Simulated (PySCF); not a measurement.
Consider C$_{3}$H$_{5}$ClO$_{2}$Si (SMILES Cl[C+]1[CH]O[SiH2]OC1) (charge +1, doublet).

The calculation's input:

```
{"job": {"kind": "epr", "basis": "pcH-1"}, "charge": 1, "multiplicity": 2}
Cl    -2.918259    -0.373723     0.084327
C     -1.245931    -0.212417     0.022599
C     -0.473385    -1.320367    -0.327694
O      0.798796    -1.317739    -0.411364
Si     1.813256     0.038281    -0.109353
O      0.732299     1.183212     0.283445
C     -0.657907     1.118679     0.344033
H     -0.965474    -2.266876    -0.551331
H      2.393578     0.258643    -1.420472
H      2.564237    -0.415242     1.045376
H     -1.069481     1.879116    -0.341226
H     -0.970530     1.427748     1.355631
```

Run with:

```sh
OMP_NUM_THREADS=1 python probes_run.py task.json out
```

Geometry: GFN2-xTB.

Computed with PySCF, UKS B3LYP, pcH-1 on C Cl H O Si, non-relativistic, mean-field spin-orbit, GIAO.

### Predict the electron density, electron localisation function and spin density between the atoms.

C–O (1.27 Å): ρ at the midpoint is about 2.8 e/Å³; the ELF peaks at about 0.85 between the atoms: a short, strongly polar bond.
C–C (1.40 Å): ρ is about 2.1 e/Å³ halfway; the ELF peaks at about 0.95 between the atoms (a covalent bond).
Si–O (1.62 Å): ρ is about 1.2 e/Å³ halfway; the ELF peaks at about 0.85 between the atoms, as expected for a short, strongly polar bond.
C–Cl (1.68 Å): ρ at the midpoint is about 1.6 e/Å³; the ELF peaks at about 0.90 between the atoms, as expected for a covalent bond.
The unpaired spin (1 electron) lies mostly on C2 (about 0.3), C3 (about 0.2), Cl1 (about 0.2) and O4 (about 0.2), in electrons by Hirshfeld's partition.

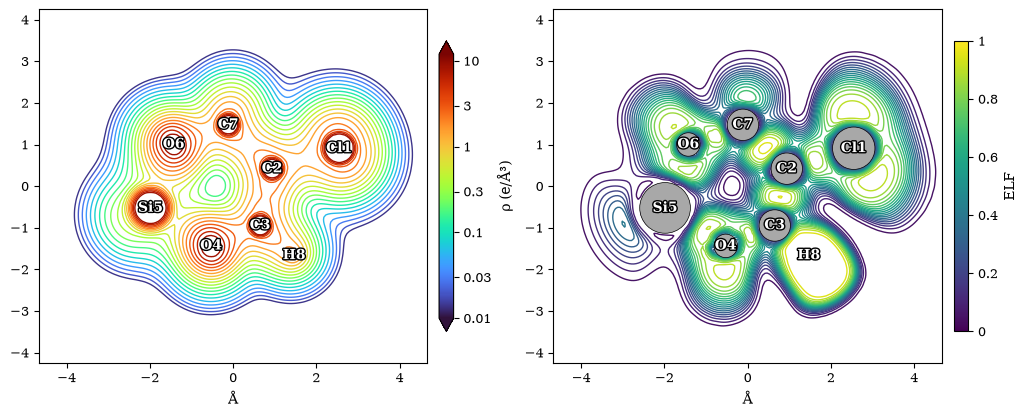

Computed electron density and electron localisation function on the plane of atoms C2, C3 and O4, in this order. Grey discs cover the atomic cores in the ELF map. 

The PySCF run behind this (12 atoms in its input) took 75 s of wall time on one thread of Arm Neoverse V1, with a peak memory of 0.93 GiB. The host was shared with other jobs.
